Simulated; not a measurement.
## Run report: MoI3, single-point calculation (part 1 of 2)

The run: single-point calculation of MoI3 (4 atoms in the cell). Method and program: DFT PBE+U, scalar-relativistic, plane waves, PAW, Ueff = 8 eV on Mo atom 1 d, spin-polarised.

The structure was built on a prototype by a generator; it need not be a known phase. It belongs to a series of runs on one base structure; here: random orbitals: harmonics, high filling. Figures and captions count atoms from 1; the log counts them from 0 in places.

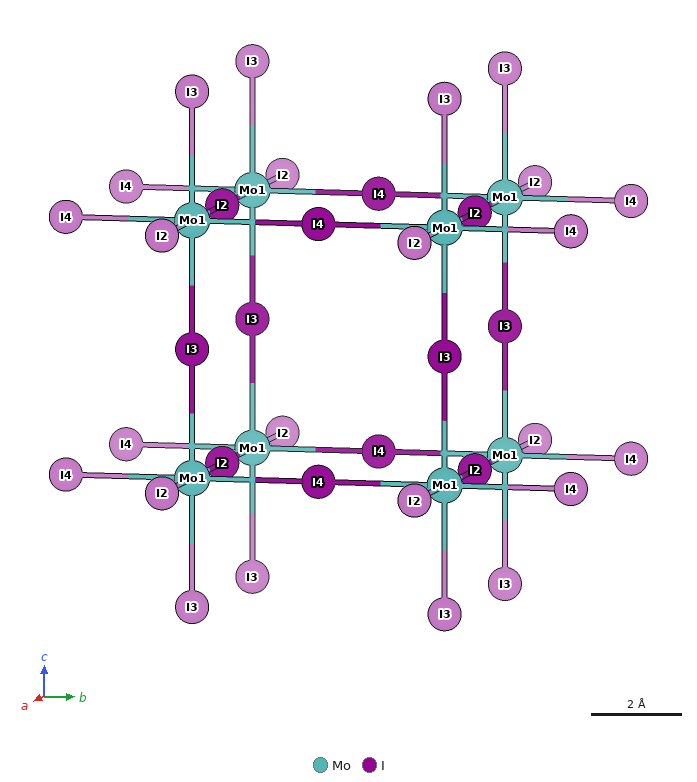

*The structure as given in the input (ball-and-stick view of the cell of the calculation, seen slightly off an axis; neighbours outside the cell are drawn fainter; atoms are numbered from 1 in the order of the input). An atom can appear more than once, as a periodic image.*

Near neighbours in the periodic cell (some may lie outside the picture): Mo has 6 I at 2.91 Å; I has 2 Mo at 2.91 Å.

**The input**
```yaml
crystal:
  lattice:
    - [5.81827926, 0.0, 0.0]
    - [0.0, 5.81827926, 0.0]
    - [0.0, 0.0, 5.81827926]
  atoms:
    - { symbol: Mo, position: [0.0, 0.0, 0.0], spin: 3.0 }
    - { symbol: I, position: [0.5, 0.0, 0.0] }
    - { symbol: I, position: [0.0, 0.0, 0.5] }
    - { symbol: I, position: [0.0, 0.5, 0.0] }
basis:
  ecutwfc: 420
  ecutrho_ratio: 4
kpoints:
  mp_grid: { grid: [3, 3, 3] }
hamiltonian:
  xc: pbe
  hubbard:
    sites:
      - { site: 0, l: d, u_eff: 8.0, starting_ns: [{ spin: up, occupation_matrix: s0up }, { spin: down, occupation_matrix: s0down }] }
    occupation_matrices:
      s0up:
        matrix:
          - [0.97, 0.0, 0.0, 0.0, 0.0]
          - [0.0, 0.02, 0.0, 0.0, 0.0]
          - [0.0, 0.0, 0.02, 0.0, 0.0]
          - [0.0, 0.0, 0.0, 0.97, 0.0]
          - [0.0, 0.0, 0.0, 0.0, 0.97]
      s0down:
        matrix:
          - [0.02, 0.0, 0.0, 0.0, 0.0]
          - [0.0, 0.02, 0.0, 0.0, 0.0]
          - [0.0, 0.0, 0.02, 0.0, 0.0]
          - [0.0, 0.0, 0.0, 0.02, 0.0]
          - [0.0, 0.0, 0.0, 0.0, 0.02]
    ns_hold: { iters: 5 }
scf:
  occupations: { method: gaussian, width: 0.05 }
  lower_state_search: "off"
  max_iter: 150
output:
  forces: true
  stress: true
  eigenvalues: true
  populations: true
  hubbard: { sites: [{ site: 0, l: d }] }
  write_density: true
  write_potential: true
  elf: true
  volumetric_format: npy
magnetization:
  spin_polarized: true
```

Command:
```bash
dft run input.yaml --threads 2 --pin off --max-ram 3072MiB --backend cpu --events-out ev --progress --plain --runs-dir out
```

**The program's output**
```
Warning: crystal.symmetry: narrowed to the stabiliser of the occupation matrices — unitary ops 48 → 16; lowered by the specified shell (site 0, l: d); largest admitted image defect 8.9e-16, smallest excluded 9.5e-1 — at a splitting's scale: the group the occupation matrices' own texture admits
Mo: projections on atomic orbitals take those of the free atom [Ar 3d10] 4s2 4p6 4d5 5s1, of charge +0.00 (hamiltonian.pseudopotentials.projection_atoms); the dataset's partial waves leave at most 6.0e-6 of an orbital's norm unspanned inside its sphere
I: projections on atomic orbitals take those of the free atom [Kr] 4d10 5s2 5p5, of charge +0.00 (hamiltonian.pseudopotentials.projection_atoms); the dataset's partial waves leave at most 9.4e-6 of an orbital's norm unspanned inside its sphere
Engine: dft, x86_64-unknown-linux-gnu
Pseudopotentials: kind: paw
Pseudopotential: Mo, paw, valence charge 14, recommended cutoff 420 eV (normal), Mo.paw
Pseudopotential: I, paw, valence charge 17, recommended cutoff 420 eV (normal), I.paw
Functional definition: PBE
  parameter kappa = 0.804
  parameter beta = 0.06672455060314922
  exchange = pbe_x(kappa = kappa, mu = beta*pi^2/3)
  correlation = pbe_c(beta = beta)
Crystal: 4 atoms, lattice volume = 196.963 Å³
Basis set: ecut = 420 eV, 3887 PW (Γ), exchange–correlation on 80×80×80 points (8 copies of the dense FFT grid, shifted against one another)
Bands: 41, of which v1, the nominal top of the filled ones, is band 33 counted from 1 (32 counted from 0)
Symmetry: 16 space group operations
k-points: 6 of 27
Non-local potential: Mo, projectors of the file, l = 0: 3, l = 1: 2, l = 2: 2, l = 3: 1
Non-local potential: I, projectors of the file, l = 0: 2, l = 1: 2, l = 2: 2, l = 3: 2
PAW form: soft (Blöchl's): semilocal exchange-correlation on the pseudo side does not see the compensation charge
PAW one-centre angular grid: Mo, 590 points (default); XC on 64 Gauss nodes
PAW one-centre angular grid: I, 590 points (default); XC on 64 Gauss nodes
Initial density: superposition of atomic densities (chi_scale 0.1, normalization cell, long waves kept (reshape's long-wave potential 0.01 eV rms))
Starting moments: Σ|m| = 3 μB on 1 of 4 sites
Initial wavefunctions: pseudopotential atomic-orbital guess
Functional: x = pbe(κ = 0.804, μ = 0.2195149727645171), c = pbe(β = 0.06672455060314922)
SCF iter   1: F=—  HF=-27487.705319 eV  |F-HF|=—  |Δ(HF+E_count)|=         —  Δρ=3.89e-2 (↑3.89e-2 ↓2.11e-2)  dr2=6.65e0  dr2_m=9.39e-1  M=3.000 μB ∫|m|=3.012 μB  β_m=0.30  ethr=3.10e-3  ⟨swp⟩=9.3  Hψ=2255  notcnv=0
preconditioner: auto → Resta (q_TF=auto, 2.268 Å⁻¹)  ε∞=2.9  [insulator: Δε(μ)=1.174 eV  Ē_g=9.945 eV  σ=0.050 eV  W_gap=1.00  n_scr=32 (ndim 8)  ℏωp=13.7 eV  f_vac=0.287  D(μ)=0.00/eV (n_scr^D=0)  ε∞_Penn≈2.9]
spin=Collinear: Resta preconditioning applied to the charge; magnetization (m = ρ↑ − ρ↓) channel mixes plain (no charge-response kernel on spin).
SCF iter   2: F=—  HF=-27486.429845 eV  |F-HF|=—  |Δ(HF+E_count)|=    1.28e0  Δρ=2.58e-2 (↑2.58e-2 ↓1.62e-2)  dr2=2.72e0  dr2_m=4.48e-1  M=3.000 μB ∫|m|=3.016 μB  β_m=0.30  ethr=3.10e-3  ⟨swp⟩=3.2  Hψ=847  notcnv=0  defer=36
SCF iter   3: F=—  HF=-27485.974616 eV  |F-HF|=—  |Δ(HF+E_count)|=   4.55e-1  Δρ=1.44e-2 (↑1.44e-2 ↓1.32e-2)  dr2=1.95e0  dr2_m=1.40e-1  M=3.000 μB ∫|m|=3.620 μB  β_m=1.00  ethr=3.10e-3  ⟨swp⟩=3.8  Hψ=903  notcnv=0  defer=38
SCF iter   4: F=—  HF=-27486.309191 eV  |F-HF|=—  |Δ(HF+E_count)|=   3.35e-1  Δρ=1.81e-2 (↑1.81e-2 ↓4.44e-3)  dr2=1.67e0  dr2_m=1.17e-1  M=3.000 μB ∫|m|=3.062 μB  β_m=0.30  ethr=2.99e-3  ⟨swp⟩=3.6  Hψ=994  notcnv=0  defer=27
SCF iter   5: F=—  HF=-27485.921851 eV  |F-HF|=—  |Δ(HF+E_count)|=   3.87e-1  Δρ=8.74e-3 (↑8.74e-3 ↓1.69e-3)  dr2=3.34e-1  dr2_m=3.90e-2  M=3.000 μB ∫|m|=3.108 μB  β_m=0.30  ethr=2.57e-3  ⟨swp⟩=2.7  Hψ=699  notcnv=0  defer=32
SCF iter   6: F=—  HF=-27485.892011 eV  |F-HF|=—  |Δ(HF+E_count)|=   2.98e-2  Δρ=6.18e-3 (↑6.18e-3 ↓1.18e-3)  dr2=1.81e-1  dr2_m=1.81e-2  M=3.000 μB ∫|m|=3.114 μB  β_m=1.00  ethr=5.13e-4  ⟨swp⟩=2.3  Hψ=599  notcnv=0  defer=36
Mixer restart at iter 6: flushing history
SCF iter   7: F=—  HF=-27486.163847 eV  |F-HF|=—  |Δ(HF+E_count)|=         —  Δρ=8.74e-3 (↑8.74e-3 ↓7.29e-4)  dr2=3.91e-1  dr2_m=3.23e-2  M=3.000 μB ∫|m|=3.442 μB  β_m=1.00  ethr=2.78e-4  ⟨swp⟩=3.5  Hψ=786  notcnv=0  defer=39
SCF iter   8: F=—  HF=-27486.564828 eV  |F-HF|=—  |Δ(HF+E_count)|=   4.01e-1  Δρ=1.80e-2 (↑1.80e-2 ↓2.05e-3)  dr2=1.61e0  dr2_m=1.16e-1  M=3.000 μB ∫|m|=4.191 μB  β_m=1.00  ethr=2.78e-4  ⟨swp⟩=3.7  Hψ=843  notcnv=0  defer=32
SCF iter   9: F=—  HF=-27489.246707 eV  |F-HF|=—  |Δ(HF+E_count)|=    2.68e0  Δρ=4.47e-2 (↑4.47e-2 ↓1.43e-2)  dr2=1.44e1  dr2_m=5.17e-1  M=3.891 μB ∫|m|=5.057 μB  β_m=1.00  ethr=2.78e-4  ⟨swp⟩=3.9  Hψ=1015  notcnv=0  defer=32
SCF iter  10: F=—  HF=-27490.173061 eV  |F-HF|=—  |Δ(HF+E_count)|=   9.26e-1  Δρ=3.05e-2 (↑3.05e-2 ↓1.69e-2)  dr2=9.39e0  dr2_m=1.15e-1  M=3.891 μB ∫|m|=5.153 μB  β_m=1.00  ethr=2.78e-4  ⟨swp⟩=3.8  Hψ=1122  notcnv=0  defer=34
SCF iter  11: F=—  HF=-27491.108960 eV  |F-HF|=—  |Δ(HF+E_count)|=   9.36e-1  Δρ=2.89e-2 (↑2.89e-2 ↓1.66e-2)  dr2=8.78e0  dr2_m=9.13e-2  M=3.891 μB ∫|m|=5.185 μB  β_m=1.00  ethr=2.78e-4  ⟨swp⟩=1.9  Hψ=607  notcnv=0  defer=34
SCF iter  12: F=—  HF=-27490.825696 eV  |F-HF|=—  |Δ(HF+E_count)|=   2.83e-1  Δρ=2.34e-2 (↑2.34e-2 ↓1.38e-2)  dr2=5.89e0  dr2_m=5.98e-2  M=3.880 μB ∫|m|=5.246 μB  β_m=0.30  ethr=2.78e-4  ⟨swp⟩=3.8  Hψ=799  notcnv=0  defer=33
Mixer restart at iter 12: flushing history
spin-set hold released at iteration 12 (site moments contracting): the magnetisation degrees of freedom join the quasi-Newton model from the next iteration; the mixer history was flushed
SCF iter  13: F=—  HF=-27489.771440 eV  |F-HF|=—  |Δ(HF+E_count)|=    1.05e0  Δρ=1.32e-2 (↑1.32e-2 ↓8.31e-3)  dr2=1.47e0  dr2_m=2.83e-2  M=3.713 μB ∫|m|=5.235 μB  β_m=0.45  ethr=2.78e-4  ⟨swp⟩=5.5  Hψ=1288  notcnv=0  defer=30
SCF iter  14: F=—  HF=-27489.674707 eV  |F-HF|=—  |Δ(HF+E_count)|=   9.67e-2  Δρ=7.33e-3 (↑7.33e-3 ↓4.51e-3)  dr2=3.04e-1  dr2_m=2.22e-2  M=3.829 μB ∫|m|=5.101 μB  β_m=0.50  ethr=2.78e-4  ⟨swp⟩=4.2  Hψ=1270  notcnv=0  defer=26
SCF iter  15: F=—  HF=-27489.727622 eV  |F-HF|=—  |Δ(HF+E_count)|=   5.29e-2  Δρ=6.57e-3 (↑6.57e-3 ↓4.34e-3)  dr2=3.33e-1  dr2_m=2.63e-2  M=3.157 μB ∫|m|=5.374 μB  β_m=0.52  ethr=2.78e-4  ⟨swp⟩=3.2  Hψ=717  notcnv=0  defer=26
SCF iter  16: F=—  HF=-27489.747063 eV  |F-HF|=—  |Δ(HF+E_count)|=   1.94e-2  Δρ=2.35e-3 (↑2.35e-3 ↓8.22e-4)  dr2=2.86e-2  dr2_m=2.43e-3  M=3.363 μB ∫|m|=5.165 μB  β_m=0.58  ethr=2.78e-4  ⟨swp⟩=3.3  Hψ=764  notcnv=0  defer=26
SCF iter  17: F=—  HF=-27489.748980 eV  |F-HF|=—  |Δ(HF+E_count)|=   1.92e-3  Δρ=1.09e-3 (↑1.09e-3 ↓7.80e-4)  dr2=1.56e-3  dr2_m=1.22e-3  M=3.258 μB ∫|m|=5.247 μB  β_m=0.71  ethr=4.40e-5  ⟨swp⟩=2.3  Hψ=745  notcnv=0  defer=26
SCF iter  18: F=—  HF=-27489.753641 eV  |F-HF|=—  |Δ(HF+E_count)|=   4.66e-3  Δρ=1.52e-3 (↑1.25e-3 ↓1.52e-3)  dr2=6.94e-3  dr2_m=2.93e-3  M=3.060 μB ∫|m|=5.343 μB  β_m=0.71  ethr=2.40e-6  ⟨swp⟩=2.0  Hψ=681  notcnv=0  defer=26
SCF iter  19: F=—  HF=-27489.769239 eV  |F-HF|=—  |Δ(HF+E_count)|=   1.56e-2  Δρ=2.85e-3 (↑2.85e-3 ↓1.02e-3)  dr2=6.10e-2  dr2_m=2.96e-3  M=3.000 μB ∫|m|=5.557 μB  β_m=0.77  ethr=2.40e-6  ⟨swp⟩=3.2  Hψ=1141  notcnv=0  defer=26  recentre
SCF iter  20: F=—  HF=-27489.761232 eV  |F-HF|=—  |Δ(HF+E_count)|=   8.01e-3  Δρ=1.23e-3 (↑7.49e-4 ↓1.23e-3)  dr2=1.08e-2  dr2_m=1.06e-3  M=3.000 μB ∫|m|=5.508 μB  β_m=0.75  ethr=2.40e-6  ⟨swp⟩=3.1  Hψ=1135  notcnv=0  defer=26
SCF iter  21: F=—  HF=-27489.762782 eV  |F-HF|=—  |Δ(HF+E_count)|=   1.55e-3  Δρ=5.17e-4 (↑3.38e-4 ↓5.17e-4)  dr2=2.72e-3  dr2_m=1.47e-4  M=3.000 μB ∫|m|=5.484 μB  β_m=0.87  ethr=2.40e-6  ⟨swp⟩=2.0  Hψ=654  notcnv=0  defer=26
SCF iter  22: F=—  HF=-27489.762940 eV  |F-HF|=—  |Δ(HF+E_count)|=   1.58e-4  Δρ=7.99e-5 (↑7.99e-5 ↓7.74e-5)  dr2=1.34e-5  dr2_m=9.95e-6  M=3.000 μB ∫|m|=5.471 μB  β_m=0.87  ethr=2.40e-6  ⟨swp⟩=1.5  Hψ=554  notcnv=0  defer=26
SCF iter  23: F=—  HF=-27489.762967 eV  |F-HF|=—  |Δ(HF+E_count)|=   2.75e-5  Δρ=2.88e-5 (↑2.62e-5 ↓2.88e-5)  dr2=1.02e-6  dr2_m=1.27e-6  M=3.000 μB ∫|m|=5.470 μB  β_m=0.93  ethr=2.07e-8  ⟨swp⟩=2.6  Hψ=885  notcnv=0  defer=26
SCF iter  24: F=—  HF=-27489.762970 eV  |F-HF|=—  |Δ(HF+E_count)|=   3.05e-6  Δρ=1.13e-5 (↑1.13e-5 ↓5.50e-6)  dr2=3.00e-7  dr2_m=9.51e-8  M=3.000 μB ∫|m|=5.469 μB  β_m=0.97  ethr=1.57e-9  ⟨swp⟩=3.0  Hψ=912  notcnv=0  defer=26
SCF iter  25: F=—  HF=-27489.762971 eV  |F-HF|=—  |Δ(HF+E_count)|=   6.88e-7  Δρ=8.14e-6 (↑8.14e-6 ↓1.12e-6)  dr2=9.05e-8  dr2_m=3.26e-8  M=3.000 μB ∫|m|=5.469 μB  β_m=0.98  ethr=1.54e-10  ⟨swp⟩=15.8  Hψ=3766  notcnv=0
SCF iter  26: F=—  HF=-27489.762971 eV  |F-HF|=—  |Δ(HF+E_count)|=   3.24e-7  Δρ=8.48e-6 (↑8.48e-6 ↓7.53e-7)  dr2=6.85e-8  dr2_m=3.56e-8  M=3.000 μB ∫|m|=5.469 μB  β_m=0.99  ethr=1.39e-10  ⟨swp⟩=8.1  Hψ=2653  notcnv=0
SCF iter  27: F=—  HF=-27489.762971 eV  |F-HF|=—  |Δ(HF+E_count)|=   2.47e-7  Δρ=8.17e-6 (↑8.17e-6 ↓6.42e-7)  dr2=6.36e-8  dr2_m=3.34e-8  M=3.000 μB ∫|m|=5.469 μB  β_m=1.00  ethr=1.05e-10  ⟨swp⟩=7.4  Hψ=2566  notcnv=0
SCF iter  28: F=—  HF=-27489.762971 eV  |F-HF|=—  |Δ(HF+E_count)|=   4.33e-7  Δρ=8.66e-6 (↑8.66e-6 ↓6.51e-7)  dr2=6.47e-8  dr2_m=3.76e-8  M=3.000 μB ∫|m|=5.469 μB  β_m=1.00  ethr=9.78e-11  ⟨swp⟩=8.0  Hψ=2652  notcnv=0
SCF iter  29: F=—  HF=-27489.762971 eV  |F-HF|=—  |Δ(HF+E_count)|=   5.77e-7  Δρ=7.93e-6 (↑7.93e-6 ↓6.17e-7)  dr2=5.43e-8  dr2_m=3.16e-8  M=3.000 μB ∫|m|=5.469 μB  β_m=0.30  ethr=9.78e-11  ⟨swp⟩=8.4  Hψ=2731  notcnv=0
SCF iter  30: F=—  HF=-27489.762970 eV  |F-HF|=—  |Δ(HF+E_count)|=   1.26e-6  Δρ=5.86e-6 (↑5.86e-6 ↓9.01e-7)  dr2=1.75e-8  dr2_m=1.83e-8  M=3.000 μB ∫|m|=5.469 μB  β_m=0.82  ethr=8.36e-11  ⟨swp⟩=9.7  Hψ=3248  notcnv=0
SCF iter  31: F=-27489.762968 eV  HF=-27489.762968 eV  |F-HF|=1.53e-8  |Δ(HF+E_count)|=   1.51e-6  Δρ=2.33e-6 (↑2.33e-6 ↓2.82e-7)  dr2=6.37e-9  dr2_m=2.83e-9  M=3.000 μB ∫|m|=5.469 μB  ethr=2.69e-11  ⟨swp⟩=11.3  Hψ=3497  notcnv=0
WARN: hamiltonian.hubbard: on 1 of 2 specified blocks the occupation matrix of this SCF's result fails the test of the specified filling. At site 0 ↑ (sites count from 0 in the list of atoms of the cell that this SCF solves) the least filled combination of the orbitals specified full has occupation 0.798, and the fullest combination of the orbitals specified empty has occupation 0.995; the filling counts as kept where the first is at least 0.75 and exceeds the second by more than 0.25. The state of this SCF's result may not hold the specified filling, though these bounds can also misjudge a state that does. This warning does not say which state is lower in energy, or whether the specified filling is a self-consistent state at all; see hamiltonian.hubbard.sites[].starting_ns, Limitations, and scf.initial_density.shell_occupations in the input reference
The SCF converged. Along the directions that its mixing steps explored, a Ritz value of the dielectric operator 1 − χ₀K read negative at each of the last 4 readings (its real part and the size of its imaginary part sum to between -0.069 and -0.058).
SCF 1 converged in 31 iterations: F = -27489.762968 eV  dr2 = 6.37e-9
  greatest PAW one-centre occupation: 0.999 electrons in one spin orbital (limit 2), on the I atom at site 3 (counted from 0), in its partial waves of l = 2
```

Run time: the run behind this (4 atoms in its input) took 8.1 s (wall time) on 2 threads of Intel Xeon Platinum 8488C (Sapphire Rapids), with a peak memory of 0.56 GiB. The host was shared, and the program was a development build.
